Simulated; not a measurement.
# Into the molecule: oligosilane with two units, methyl sulfide ends, between Au electrodes

The density of states of oligosilane with two units, methyl sulfide ends, between Au electrodes, layer by layer along the current (PBE). Dotted lines bound the molecule, the dashed one is the Fermi level; the scale's end colour stands for higher values too. Spin–orbit coupling is left out.

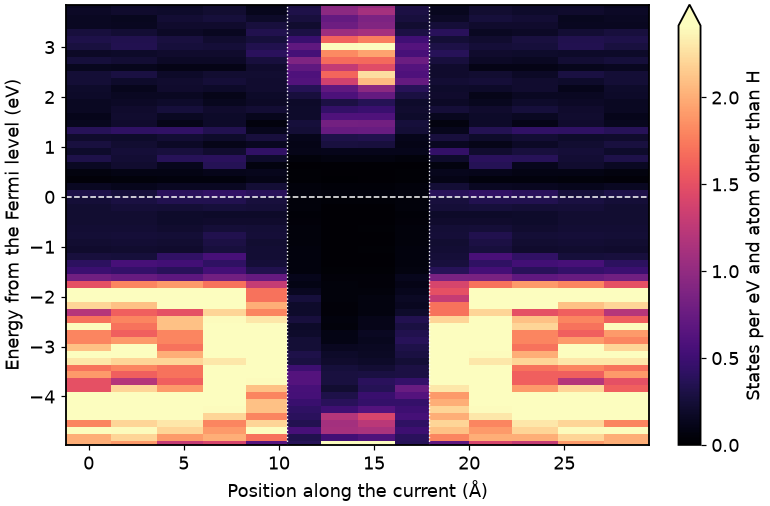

Within 0.15 eV of the Fermi level the electrodes' full layers have about 0.33 states per eV and atom. In the molecule's layers it is about 0.060 (C/S) and about 0.044 (Si), counted for each atom other than hydrogen. How many electrons get through, the map alone doesn't tell. Semilocal functionals put a molecule's levels too close to the Fermi level, which as a rule makes such junctions conduct too well.

Values given without a source come from calculations.

Measured cost: 3 min on 1 × NVIDIA GB200 (shared by up to 2 runs) with 16 threads of Arm Neoverse V2, shared host (SCF, transmission and DOS, PBE, SiH5Au37CS, 90 atoms, k-mesh 4×4×1, cutoff 420 eV).
